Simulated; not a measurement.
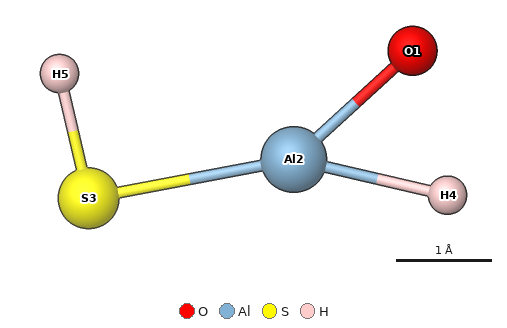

Fig. 1: The starting structure (ball-and-stick view, seen on its broad side; atoms are numbered from 1 in the order of the input). Sticks mark near contacts. Bond lengths as drawn: Al–H 1.66 Å, Al–O 1.71 Å, Al–S 2.20 Å and H–S 1.36 Å.

# Run report: AlH2SO, molecular dynamics (part 1 of 3)

System: AlH2SO, multiplicity 2.
Method: UKS B3LYP-D4/cc-pVDZ.

It belongs to a series of runs on one base structure; here: dynamics from the highest image of the converged band. Figures and captions count atoms from 1; the log counts them from 0 in places.

## The input
```yaml
crystal:
  periodic: [false, false, false]
  atoms:
    - { symbol: O, position_ang: [-1.499365, -0.791833, 0.718803] }
    - { symbol: Al, position_ang: [-0.310136, -0.094843, -0.288228] }
    - { symbol: S, position_ang: [1.691655, 0.806267, -0.477285] }
    - { symbol: H, position_ang: [-1.791443, -0.629795, -0.81747] }
    - { symbol: H, position_ang: [1.909299, 0.710203, 0.864169] }
magnetization:
  spin_polarized: true
  initial_magnetization: 1
basis:
  gaussian: { orbitals: cc-pVDZ }
hamiltonian:
  xc: b3lyp
  dispersion: d4
md:
  timestep: 0.5
  n_steps: 200
  ensemble: nve
  temperature: 100.0
  initial_velocities: maxwell_boltzmann
  seed: 6537
```

Run on 1 thread of Arm Neoverse V1, 24 GiB of memory available, shared host.

Launched with:
```bash
dft run input.yaml --threads 1 --pin off --max-ram 2048MiB --backend cpu --events-out ev --progress --plain --runs-dir out
```

## What the program printed
```
Engine: dft, aarch64-unknown-linux-gnu
Functional definition: B3LYP
  parameter a0 = 0.2
  parameter ax = 0.72
  parameter ac = 0.81
  exchange = (1 - a0 - ax)*slater_x + ax*b88_x + a0*exact_x
  correlation = (1 - ac)*vwn_rpa_c + ac*lyp_c
654 factors; integrals over basis functions are off by at most 3.6e-4 eV
mean field evaluation 1: about -19503.9062 eV, gradient 4.3e1 eV
mean field evaluation 2: about -19372.8443 eV, gradient 1.3e2 eV
mean field evaluation 4: about -19511.1627 eV, gradient 1.1e1 eV
mean field evaluation 8: about -19512.0256 eV, gradient 1.1e-1 eV
mean field evaluation 16: about -19512.0424 eV, gradient 4.0e-4 eV
mean field -19512.04240255 eV, -717.0543325564 hartree, gradient 4.1e-5 eV, S^2 0.756860; 0 other end points of the search recorded, 0 dependent functions left out
the calculation of the forces begins
reference -19512.04262400 eV, -717.0543406945 hartree; 20, 19 occupied and 40, 41 virtual orbitals, 654 factors
md step     0: t =     0.00 fs  T =   100.0 K  F+E_penalty+E_count = -19512.17305061 eV  E_kin = 0.038778 eV  conserved = -19512.13427261 eV  (32 SCF iters)
these checks for a lower state are left out or cut short: starts, cluster_reference, orbital_swaps, neighbouring_geometries, increment
654 factors; integrals over basis functions are off by at most 3.7e-4 eV
mean field -19512.04212640 eV, -717.0543224081 hartree, gradient 2.3e-5 eV, S^2 0.756818; 0 other end points of the search recorded, 0 dependent functions left out
the calculation of the forces begins
reference -19512.04234821 eV, -717.0543305594 hartree; 20, 19 occupied and 40, 41 virtual orbitals, 654 factors
md step     1: t =     0.50 fs  T =    99.4 K  F+E_penalty+E_count = -19512.17281110 eV  E_kin = 0.038540 eV  conserved = -19512.13427090 eV  (29 SCF iters)
[... from here on the SCF iterations and repeated set-up lines of each step are left out, up to the last step ...]
md step     2: t =     1.00 fs  T =    98.5 K  F+E_penalty+E_count = -19512.17245772 eV  E_kin = 0.038196 eV  conserved = -19512.13426170 eV  (28 SCF iters)
md step     3: t =     1.50 fs  T =    97.7 K  F+E_penalty+E_count = -19512.17214429 eV  E_kin = 0.037897 eV  conserved = -19512.13424729 eV  (30 SCF iters)
md step     4: t =     2.00 fs  T =    97.7 K  F+E_penalty+E_count = -19512.17210691 eV  E_kin = 0.037876 eV  conserved = -19512.13423093 eV  (29 SCF iters)
md step     5: t =     2.50 fs  T =    99.0 K  F+E_penalty+E_count = -19512.17261487 eV  E_kin = 0.038399 eV  conserved = -19512.13421568 eV  (29 SCF iters)
md step     6: t =     3.00 fs  T =   102.4 K  F+E_penalty+E_count = -19512.17391922 eV  E_kin = 0.039715 eV  conserved = -19512.13420443 eV  (30 SCF iters)
md step     7: t =     3.50 fs  T =   108.3 K  F+E_penalty+E_count = -19512.17620975 eV  E_kin = 0.042011 eV  conserved = -19512.13419851 eV  (31 SCF iters)
md step     8: t =     4.00 fs  T =   117.1 K  F+E_penalty+E_count = -19512.17959424 eV  E_kin = 0.045397 eV  conserved = -19512.13419758 eV  (30 SCF iters)
md step     9: t =     4.50 fs  T =   128.7 K  F+E_penalty+E_count = -19512.18410420 eV  E_kin = 0.049904 eV  conserved = -19512.13419979 eV  (30 SCF iters)
md step    10: t =     5.00 fs  T =   143.2 K  F+E_penalty+E_count = -19512.18972356 eV  E_kin = 0.055521 eV  conserved = -19512.13420248 eV  (32 SCF iters)
md step    11: t =     5.50 fs  T =   160.5 K  F+E_penalty+E_count = -19512.19643020 eV  E_kin = 0.062227 eV  conserved = -19512.13420301 eV  (31 SCF iters)
md step    12: t =     6.00 fs  T =   180.6 K  F+E_penalty+E_count = -19512.20423661 eV  E_kin = 0.070037 eV  conserved = -19512.13419961 eV  (32 SCF iters)
md step    13: t =     6.50 fs  T =   203.8 K  F+E_penalty+E_count = -19512.21321774 eV  E_kin = 0.079026 eV  conserved = -19512.13419204 eV  (32 SCF iters)
md step    14: t =     7.00 fs  T =   230.4 K  F+E_penalty+E_count = -19512.22351805 eV  E_kin = 0.089337 eV  conserved = -19512.13418114 eV  (31 SCF iters)
md step    15: t =     7.50 fs  T =   260.9 K  F+E_penalty+E_count = -19512.23533830 eV  E_kin = 0.101170 eV  conserved = -19512.13416877 eV  (31 SCF iters)
md step    16: t =     8.00 fs  T =   295.9 K  F+E_penalty+E_count = -19512.24890573 eV  E_kin = 0.114748 eV  conserved = -19512.13415749 eV  (33 SCF iters)
md step    17: t =     8.50 fs  T =   336.0 K  F+E_penalty+E_count = -19512.26443466 eV  E_kin = 0.130285 eV  conserved = -19512.13414986 eV  (33 SCF iters)
md step    18: t =     9.00 fs  T =   381.5 K  F+E_penalty+E_count = -19512.28208637 eV  E_kin = 0.147938 eV  conserved = -19512.13414797 eV  (33 SCF iters)
md step    19: t =     9.50 fs  T =   432.7 K  F+E_penalty+E_count = -19512.30193534 eV  E_kin = 0.167782 eV  conserved = -19512.13415314 eV  (33 SCF iters, 3 dispersion substeps)
md step    20: t =    10.00 fs  T =   489.4 K  F+E_penalty+E_count = -19512.32394740 eV  E_kin = 0.189781 eV  conserved = -19512.13416597 eV  (47 SCF iters, 3 dispersion substeps)
md step    21: t =    10.50 fs  T =   551.3 K  F+E_penalty+E_count = -19512.34797268 eV  E_kin = 0.213787 eV  conserved = -19512.13418555 eV  (34 SCF iters, 3 dispersion substeps)
md step    22: t =    11.00 fs  T =   617.7 K  F+E_penalty+E_count = -19512.37375617 eV  E_kin = 0.239546 eV  conserved = -19512.13421055 eV  (33 SCF iters, 3 dispersion substeps)
md step    23: t =    11.50 fs  T =   687.8 K  F+E_penalty+E_count = -19512.40096141 eV  E_kin = 0.266723 eV  conserved = -19512.13423884 eV  (33 SCF iters, 3 dispersion substeps)
md step    24: t =    12.00 fs  T =   760.6 K  F+E_penalty+E_count = -19512.42920493 eV  E_kin = 0.294937 eV  conserved = -19512.13426767 eV  (34 SCF iters, 3 dispersion substeps)
md step    25: t =    12.50 fs  T =   835.0 K  F+E_penalty+E_count = -19512.45809505 eV  E_kin = 0.323800 eV  conserved = -19512.13429508 eV  (34 SCF iters, 3 dispersion substeps)
md step    26: t =    13.00 fs  T =   910.2 K  F+E_penalty+E_count = -19512.48726454 eV  E_kin = 0.352945 eV  conserved = -19512.13431978 eV  (34 SCF iters, 3 dispersion substeps)
md step    27: t =    13.50 fs  T =   985.2 K  F+E_penalty+E_count = -19512.51639147 eV  E_kin = 0.382050 eV  conserved = -19512.13434144 eV  (36 SCF iters, 3 dispersion substeps)
md step    28: t =    14.00 fs  T =  1059.5 K  F+E_penalty+E_count = -19512.54520261 eV  E_kin = 0.410841 eV  conserved = -19512.13436123 eV  (34 SCF iters, 3 dispersion substeps)
md step    29: t =    14.50 fs  T =  1132.3 K  F+E_penalty+E_count = -19512.57345627 eV  E_kin = 0.439075 eV  conserved = -19512.13438124 eV  (35 SCF iters, 3 dispersion substeps)
md step    30: t =    15.00 fs  T =  1203.0 K  F+E_penalty+E_count = -19512.60091026 eV  E_kin = 0.466506 eV  conserved = -19512.13440390 eV  (35 SCF iters, 3 dispersion substeps)
md step    31: t =    15.50 fs  T =  1271.0 K  F+E_penalty+E_count = -19512.62728574 eV  E_kin = 0.492855 eV  conserved = -19512.13443083 eV  (35 SCF iters, 3 dispersion substeps)
md step    32: t =    16.00 fs  T =  1335.2 K  F+E_penalty+E_count = -19512.65224223 eV  E_kin = 0.517780 eV  conserved = -19512.13446239 eV  (35 SCF iters, 3 dispersion substeps)
md step    33: t =    16.50 fs  T =  1394.8 K  F+E_penalty+E_count = -19512.67537407 eV  E_kin = 0.540877 eV  conserved = -19512.13449697 eV  (35 SCF iters, 3 dispersion substeps)
md step    34: t =    17.00 fs  T =  1448.5 K  F+E_penalty+E_count = -19512.69623387 eV  E_kin = 0.561702 eV  conserved = -19512.13453154 eV  (39 SCF iters, 3 dispersion substeps)
md step    35: t =    17.50 fs  T =  1495.2 K  F+E_penalty+E_count = -19512.71437894 eV  E_kin = 0.579817 eV  conserved = -19512.13456198 eV  (35 SCF iters, 3 dispersion substeps)
md step    36: t =    18.00 fs  T =  1534.0 K  F+E_penalty+E_count = -19512.72943148 eV  E_kin = 0.594847 eV  conserved = -19512.13458490 eV  (36 SCF iters, 3 dispersion substeps)
md step    37: t =    18.50 fs  T =  1564.1 K  F+E_penalty+E_count = -19512.74113328 eV  E_kin = 0.606536 eV  conserved = -19512.13459773 eV  (37 SCF iters, 3 dispersion substeps)
md step    38: t =    19.00 fs  T =  1585.4 K  F+E_penalty+E_count = -19512.74938314 eV  E_kin = 0.614784 eV  conserved = -19512.13459958 eV  (37 SCF iters, 3 dispersion substeps)
md step    39: t =    19.50 fs  T =  1598.0 K  F+E_penalty+E_count = -19512.75424824 eV  E_kin = 0.619657 eV  conserved = -19512.13459133 eV  (37 SCF iters, 3 dispersion substeps)
md step    40: t =    20.00 fs  T =  1602.4 K  F+E_penalty+E_count = -19512.75594883 eV  E_kin = 0.621373 eV  conserved = -19512.13457543 eV  (37 SCF iters, 3 dispersion substeps)
md step    41: t =    20.50 fs  T =  1599.5 K  F+E_penalty+E_count = -19512.75481959 eV  E_kin = 0.620265 eV  conserved = -19512.13455505 eV  (37 SCF iters, 3 dispersion substeps)
md step    42: t =    21.00 fs  T =  1590.4 K  F+E_penalty+E_count = -19512.75125767 eV  E_kin = 0.616724 eV  conserved = -19512.13453349 eV  (37 SCF iters, 3 dispersion substeps)
md step    43: t =    21.50 fs  T =  1576.0 K  F+E_penalty+E_count = -19512.74566838 eV  E_kin = 0.611154 eV  conserved = -19512.13451389 eV  (38 SCF iters, 3 dispersion substeps)
md step    44: t =    22.00 fs  T =  1557.4 K  F+E_penalty+E_count = -19512.73841612 eV  E_kin = 0.603918 eV  conserved = -19512.13449842 eV  (39 SCF iters, 3 dispersion substeps)
md step    45: t =    22.50 fs  T =  1535.1 K  F+E_penalty+E_count = -19512.72978809 eV  E_kin = 0.595300 eV  conserved = -19512.13448857 eV  (40 SCF iters, 3 dispersion substeps)
md step    46: t =    23.00 fs  T =  1509.8 K  F+E_penalty+E_count = -19512.71997387 eV  E_kin = 0.585490 eV  conserved = -19512.13448433 eV  (40 SCF iters, 3 dispersion substeps)
md step    47: t =    23.50 fs  T =  1481.7 K  F+E_penalty+E_count = -19512.70906496 eV  E_kin = 0.574580 eV  conserved = -19512.13448470 eV  (77 SCF iters, 3 dispersion substeps)
md step    48: t =    24.00 fs  T =  1450.8 K  F+E_penalty+E_count = -19512.69707070 eV  E_kin = 0.562583 eV  conserved = -19512.13448805 eV  (39 SCF iters, 3 dispersion substeps)
md step    49: t =    24.50 fs  T =  1416.9 K  F+E_penalty+E_count = -19512.68394636 eV  E_kin = 0.549454 eV  conserved = -19512.13449212 eV  (39 SCF iters, 3 dispersion substeps)
md step    50: t =    25.00 fs  T =  1380.0 K  F+E_penalty+E_count = -19512.66962883 eV  E_kin = 0.535134 eV  conserved = -19512.13449475 eV  (39 SCF iters, 3 dispersion substeps)
md step    51: t =    25.50 fs  T =  1339.9 K  F+E_penalty+E_count = -19512.65407082 eV  E_kin = 0.519576 eV  conserved = -19512.13449436 eV  (41 SCF iters, 3 dispersion substeps)
md step    52: t =    26.00 fs  T =  1296.5 K  F+E_penalty+E_count = -19512.63726618 eV  E_kin = 0.502776 eV  conserved = -19512.13449035 eV  (40 SCF iters, 3 dispersion substeps)
md step    53: t =    26.50 fs  T =  1250.1 K  F+E_penalty+E_count = -19512.61925958 eV  E_kin = 0.484777 eV  conserved = -19512.13448303 eV  (54 SCF iters, 3 dispersion substeps)
md step    54: t =    27.00 fs  T =  1200.9 K  F+E_penalty+E_count = -19512.60013989 eV  E_kin = 0.465666 eV  conserved = -19512.13447387 eV  (54 SCF iters, 3 dispersion substeps)
md step    55: t =    27.50 fs  T =  1149.0 K  F+E_penalty+E_count = -19512.58001996 eV  E_kin = 0.445555 eV  conserved = -19512.13446488 eV  (54 SCF iters, 3 dispersion substeps)
md step    56: t =    28.00 fs  T =  1094.8 K  F+E_penalty+E_count = -19512.55901204 eV  E_kin = 0.424555 eV  conserved = -19512.13445715 eV  (53 SCF iters, 3 dispersion substeps)
md step    57: t =    28.50 fs  T =  1038.6 K  F+E_penalty+E_count = -19512.53721222 eV  E_kin = 0.402762 eV  conserved = -19512.13445017 eV  (55 SCF iters, 3 dispersion substeps)
md step    58: t =    29.00 fs  T =   980.6 K  F+E_penalty+E_count = -19512.51470530 eV  E_kin = 0.380263 eV  conserved = -19512.13444245 eV  (54 SCF iters, 3 dispersion substeps)
md step    59: t =    29.50 fs  T =   921.0 K  F+E_penalty+E_count = -19512.49159205 eV  E_kin = 0.357161 eV  conserved = -19512.13443089 eV  (54 SCF iters, 3 dispersion substeps)
md step    60: t =    30.00 fs  T =   860.3 K  F+E_penalty+E_count = -19512.46803781 eV  E_kin = 0.333626 eV  conserved = -19512.13441219 eV  (53 SCF iters, 3 dispersion substeps)
md step    61: t =    30.50 fs  T =   799.3 K  F+E_penalty+E_count = -19512.44432649 eV  E_kin = 0.309943 eV  conserved = -19512.13438352 eV  (54 SCF iters, 3 dispersion substeps)
md step    62: t =    31.00 fs  T =   739.0 K  F+E_penalty+E_count = -19512.42090416 eV  E_kin = 0.286561 eV  conserved = -19512.13434361 eV  (53 SCF iters, 3 dispersion substeps)
md step    63: t =    31.50 fs  T =   681.1 K  F+E_penalty+E_count = -19512.39839565 eV  E_kin = 0.264102 eV  conserved = -19512.13429351 eV  (52 SCF iters, 3 dispersion substeps)
md step    64: t =    32.00 fs  T =   627.5 K  F+E_penalty+E_count = -19512.37758545 eV  E_kin = 0.243348 eV  conserved = -19512.13423788 eV  (52 SCF iters, 3 dispersion substeps)
md step    65: t =    32.50 fs  T =   580.7 K  F+E_penalty+E_count = -19512.35935622 eV  E_kin = 0.225174 eV  conserved = -19512.13418173 eV  (52 SCF iters, 3 dispersion substeps)
md step    66: t =    33.00 fs  T =   542.8 K  F+E_penalty+E_count = -19512.34460175 eV  E_kin = 0.210470 eV  conserved = -19512.13413176 eV  (55 SCF iters, 3 dispersion substeps)
md step    67: t =    33.50 fs  T =   515.8 K  F+E_penalty+E_count = -19512.33411987 eV  E_kin = 0.200026 eV  conserved = -19512.13409400 eV  (54 SCF iters, 3 dispersion substeps)
md step    68: t =    34.00 fs  T =   501.4 K  F+E_penalty+E_count = -19512.32851007 eV  E_kin = 0.194436 eV  conserved = -19512.13407442 eV  (53 SCF iters, 3 dispersion substeps)
md step    69: t =    34.50 fs  T =   500.3 K  F+E_penalty+E_count = -19512.32808678 eV  E_kin = 0.194011 eV  conserved = -19512.13407580 eV  (53 SCF iters, 3 dispersion substeps)
md step    70: t =    35.00 fs  T =   512.5 K  F+E_penalty+E_count = -19512.33283078 eV  E_kin = 0.198732 eV  conserved = -19512.13409854 eV  (54 SCF iters, 3 dispersion substeps)
md step    71: t =    35.50 fs  T =   537.0 K  F+E_penalty+E_count = -19512.34238217 eV  E_kin = 0.208242 eV  conserved = -19512.13414009 eV  (54 SCF iters, 3 dispersion substeps)
md step    72: t =    36.00 fs  T =   572.2 K  F+E_penalty+E_count = -19512.35607920 eV  E_kin = 0.221884 eV  conserved = -19512.13419559 eV  (56 SCF iters, 3 dispersion substeps)
md step    73: t =    36.50 fs  T =   615.8 K  F+E_penalty+E_count = -19512.37303573 eV  E_kin = 0.238777 eV  conserved = -19512.13425847 eV  (57 SCF iters, 3 dispersion substeps)
md step    74: t =    37.00 fs  T =   665.1 K  F+E_penalty+E_count = -19512.39224630 eV  E_kin = 0.257925 eV  conserved = -19512.13432144 eV  (55 SCF iters, 3 dispersion substeps)
md step    75: t =    37.50 fs  T =   717.7 K  F+E_penalty+E_count = -19512.41270236 eV  E_kin = 0.278325 eV  conserved = -19512.13437763 eV  (55 SCF iters, 3 dispersion substeps)
md step    76: t =    38.00 fs  T =   771.3 K  F+E_penalty+E_count = -19512.43350234 eV  E_kin = 0.299081 eV  conserved = -19512.13442156 eV  (56 SCF iters, 3 dispersion substeps)
md step    77: t =    38.50 fs  T =   823.9 K  F+E_penalty+E_count = -19512.45393920 eV  E_kin = 0.319489 eV  conserved = -19512.13445003 eV  (94 SCF iters, 3 dispersion substeps)
md step    78: t =    39.00 fs  T =   874.4 K  F+E_penalty+E_count = -19512.47355272 eV  E_kin = 0.339090 eV  conserved = -19512.13446239 eV  (55 SCF iters, 3 dispersion substeps)
md step    79: t =    39.50 fs  T =   922.4 K  F+E_penalty+E_count = -19512.49214004 eV  E_kin = 0.357679 eV  conserved = -19512.13446065 eV  (51 SCF iters, 3 dispersion substeps)
md step    80: t =    40.00 fs  T =   967.8 K  F+E_penalty+E_count = -19512.50972494 eV  E_kin = 0.375276 eV  conserved = -19512.13444888 eV  (53 SCF iters, 3 dispersion substeps)
md step    81: t =    40.50 fs  T =  1011.0 K  F+E_penalty+E_count = -19512.52649480 eV  E_kin = 0.392063 eV  conserved = -19512.13443199 eV  (52 SCF iters, 3 dispersion substeps)
md step    82: t =    41.00 fs  T =  1052.9 K  F+E_penalty+E_count = -19512.54272146 eV  E_kin = 0.408307 eV  conserved = -19512.13441487 eV  (52 SCF iters, 3 dispersion substeps)
md step    83: t =    41.50 fs  T =  1094.1 K  F+E_penalty+E_count = -19512.55868405 eV  E_kin = 0.424283 eV  conserved = -19512.13440113 eV  (53 SCF iters, 3 dispersion substeps)
md step    84: t =    42.00 fs  T =  1135.2 K  F+E_penalty+E_count = -19512.57461099 eV  E_kin = 0.440219 eV  conserved = -19512.13439227 eV  (53 SCF iters, 3 dispersion substeps)
md step    85: t =    42.50 fs  T =  1176.6 K  F+E_penalty+E_count = -19512.59065204 eV  E_kin = 0.456264 eV  conserved = -19512.13438853 eV  (87 SCF iters, 3 dispersion substeps)
md step    86: t =    43.00 fs  T =  1218.4 K  F+E_penalty+E_count = -19512.60687747 eV  E_kin = 0.472489 eV  conserved = -19512.13438852 eV  (94 SCF iters, 3 dispersion substeps)
md step    87: t =    43.50 fs  T =  1260.8 K  F+E_penalty+E_count = -19512.62329870 eV  E_kin = 0.488908 eV  conserved = -19512.13439035 eV  (53 SCF iters, 3 dispersion substeps)
md step    88: t =    44.00 fs  T =  1303.6 K  F+E_penalty+E_count = -19512.63989504 eV  E_kin = 0.505503 eV  conserved = -19512.13439190 eV  (55 SCF iters, 3 dispersion substeps)
```

Time and hardware: the B3LYP-D4/cc-pVDZ dynamics run behind this (5 atoms in its input) took 14 min on one thread of Arm Neoverse V1. The machine was shared, and the program was a development build.
